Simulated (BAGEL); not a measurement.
# CH3F2Ga (SMILES [CH3][Ga]([F])[F]) at HF/def2-SVP (density fitting with qzvpp-jkfit)

What is the vertical ionisation energy of CH3F2Ga at HF/def2-SVP (density fitting with qzvpp-jkfit)? 

Program for the calculation: BAGEL 1.2.2.

4 further runs of the same task are left out: 2 that didn't finish, 2 set aside as unsound or not needed.

## (1) The structure to begin with

CH3F2Ga: 7 atoms, total charge 0, spin state singlet. SMILES: `[CH3][Ga]([F])[F]`. The coordinates come from a PBE0-D4/def2-TZVP relaxation.

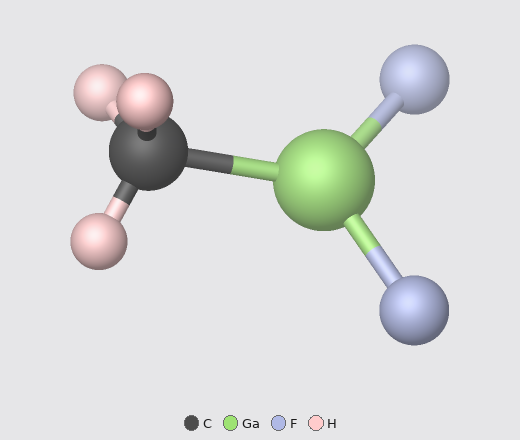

Viewed from a chosen angle; carbon dark grey, gallium green, fluorine light blue, hydrogen pink.

## (2) The energy at HF/def2-SVP (density fitting with qzvpp-jkfit)

input.json reads:

```json
{ "bagel" : [

{
  "title" : "molecule",
  "basis" : "svp",
  "df_basis" : "qzvpp-jkfit",
  "angstrom" : true,
  "geometry" : [
    { "atom" : "C", "xyz" : [   -0.332500,    0.860400,   -0.249800 ] },
    { "atom" : "Ga", "xyz" : [    0.330500,   -0.884100,    0.260900 ] },
    { "atom" : "F", "xyz" : [    1.366200,   -1.190700,    1.634200 ] },
    { "atom" : "F", "xyz" : [   -0.015100,   -2.369900,   -0.590900 ] },
    { "atom" : "H", "xyz" : [   -1.261600,    0.758700,   -0.809400 ] },
    { "atom" : "H", "xyz" : [   -0.494800,    1.471400,    0.637600 ] },
    { "atom" : "H", "xyz" : [    0.407200,    1.354300,   -0.882400 ] }
  ]
},
{
  "title" : "hf"
},
{
  "title" : "print",
  "file" : "orbitals.molden",
  "orbitals" : true
}

]}
```

Started as:

```
BAGEL_NUM_THREADS=1 BAGEL input.json > input.out
```

Output:

```text
* using 1 threads per process

  ===============================================================
  ===============================================================

  *** Geometry ***

  { "atom" : "C", "xyz" : [     -0.628334,      1.625920,     -0.472054 ] },
  { "atom" : "Ga", "xyz" : [      0.624554,     -1.670707,      0.493030 ] },
  { "atom" : "F", "xyz" : [      2.581744,     -2.250097,      3.088190 ] },
  { "atom" : "F", "xyz" : [     -0.028535,     -4.478462,     -1.116639 ] },
  { "atom" : "H", "xyz" : [     -2.384078,      1.433735,     -1.529544 ] },
  { "atom" : "H", "xyz" : [     -0.935036,      2.780543,      1.204889 ] },
  { "atom" : "H", "xyz" : [      0.769496,      2.559256,     -1.667494 ] },

  Number of auxiliary basis functions:      549

  Since a DF basis is specified, we compute 2- and 3-index integrals:
    o Being stored without compression. Storage requirement is 0.035 GB

  Number of basis functions:       89
  Number of electrons      :       58

    * METHOD: MOLECULE                             0.37

  *** RHF ***

  === Nuclear Repulsion ===
   289.1666047598

      * DIIS with orbital gradients will be used.

  === RHF iteration (svp) ===
      0      -2161.11501279          0.02113133           0.13
      1      -2161.28378749          0.01429016           0.09
      2      -2161.39650780          0.00132779           0.12
      3      -2161.39765703          0.00054530           0.16
      4      -2161.39782308          0.00007295           0.15
      5      -2161.39782831          0.00003152           0.13
      6      -2161.39782913          0.00001250           0.14
      7      -2161.39782933          0.00000214           0.15
      8      -2161.39782934          0.00000061           0.15
      9      -2161.39782934          0.00000016           0.15
     10      -2161.39782934          0.00000006           0.13
     11      -2161.39782934          0.00000002           0.13
     12      -2161.39782934          0.00000000           0.14
    * SCF iteration converged.

    * Permanent dipole moment:
           (    0.496240,    -1.309564,     0.383752) a.u.

    * METHOD: HF                                   2.05

    * METHOD: PRINT                                0.01

  ===============================================================
```

Run time: 2.7 s. Hardware: 1 thread of Intel Xeon 6975P-C (Granite Rapids), shared host; peak memory 0.16 GiB.

## (3) The doublet cation at the same level

input.json reads:

```json
{ "bagel": [

{
  "title": "molecule",
  "basis": "svp",
  "df_basis": "qzvpp-jkfit",
  "angstrom": true,
  "geometry": [
    { "atom": "C", "xyz": [      -0.332500,       0.860400,      -0.249800 ] },
    { "atom": "Ga", "xyz": [       0.330500,      -0.884100,       0.260900 ] },
    { "atom": "F", "xyz": [       1.366200,      -1.190700,       1.634200 ] },
    { "atom": "F", "xyz": [      -0.015100,      -2.369900,      -0.590900 ] },
    { "atom": "H", "xyz": [      -1.261600,       0.758700,      -0.809400 ] },
    { "atom": "H", "xyz": [      -0.494800,       1.471400,       0.637600 ] },
    { "atom": "H", "xyz": [       0.407200,       1.354300,      -0.882400 ] }
  ]
},

{
  "title": "uhf",
  "charge": 1,
  "nopen": 1
},

{
  "title": "print",
  "file": "orbitals.molden",
  "orbitals": true
}

]}
```

Started as:

```
BAGEL_NUM_THREADS=1 BAGEL input.json > input.out
```

Output:

```text
* using 1 threads per process

  ===============================================================
  ===============================================================

  *** Geometry ***

  { "atom" : "C", "xyz" : [     -0.628334,      1.625920,     -0.472054 ] },
  { "atom" : "Ga", "xyz" : [      0.624554,     -1.670707,      0.493030 ] },
  { "atom" : "F", "xyz" : [      2.581744,     -2.250097,      3.088190 ] },
  { "atom" : "F", "xyz" : [     -0.028535,     -4.478462,     -1.116639 ] },
  { "atom" : "H", "xyz" : [     -2.384078,      1.433735,     -1.529544 ] },
  { "atom" : "H", "xyz" : [     -0.935036,      2.780543,      1.204889 ] },
  { "atom" : "H", "xyz" : [      0.769496,      2.559256,     -1.667494 ] },

  Number of auxiliary basis functions:      549

  Since a DF basis is specified, we compute 2- and 3-index integrals:
    o Being stored without compression. Storage requirement is 0.035 GB

  Number of basis functions:       89
  Number of electrons      :       58

    * METHOD: MOLECULE                             0.30

  *** Open-shell HF ***

  === Nuclear Repulsion ===
   289.1666047598

      * DIIS with orbital gradients will be used.

  === UHF iteration (svp) ===
      0      -2160.67774672          0.04144882           0.30
      1      -2160.81046046          0.03379255           0.27
      2      -2160.88618868          0.02459477           0.29
      3      -2160.97178163          0.00125268           0.27
      4      -2160.97236947          0.00062108           0.28
      5      -2160.97250764          0.00018030           0.28
      6      -2160.97253406          0.00006123           0.27
      7      -2160.97253915          0.00002597           0.29
      8      -2160.97254055          0.00000763           0.28
      9      -2160.97254078          0.00000315           0.21
     10      -2160.97254084          0.00000167           0.16
     11      -2160.97254085          0.00000077           0.22
     12      -2160.97254086          0.00000042           0.24
     13      -2160.97254086          0.00000026           0.20
     14      -2160.97254086          0.00000016           0.20
     15      -2160.97254086          0.00000007           0.19
     16      -2160.97254086          0.00000002           0.20
     17      -2160.97254086          0.00000001           0.19
     18      -2160.97254086          0.00000001           0.19
    * SCF iteration converged.

    * S^2 (UHF) is 0.7619

    * Permanent dipole moment:
           (    1.240779,    -3.269847,     0.957785) a.u.

    * METHOD: UHF                                  4.76

    * METHOD: PRINT                                0.01

  ===============================================================
```

Wall time 5.4 s (1 thread of Intel Xeon 6975P-C (Granite Rapids), shared host); peak memory 0.16 GiB.

## (4) What came out

Level: HF/def2-SVP (density fitting with qzvpp-jkfit).

| quantity | value |
| --- | --- |
| singlet CH3F2Ga: total energy | -2161.39783 Eh |
| singlet CH3F2Ga: dipole moment | 3.69 D |
| singlet CH3F2Ga: HOMO energy | -12.97 eV |
| singlet CH3F2Ga: LUMO energy | 2.18 eV |
| singlet CH3F2Ga: HOMO–LUMO gap | 15.15 eV |
| doublet cation: total energy | -2160.97254 Eh |
| doublet cation: ⟨S²⟩ | 0.762 |
| vertical ionisation energy (to the doublet cation) | 11.573 eV |

The vertical ionisation energy comes to 11.57 eV (1117 kJ/mol). −ε(HOMO) before ionisation, 12.97 eV, is 1.39 eV above this ionisation energy.
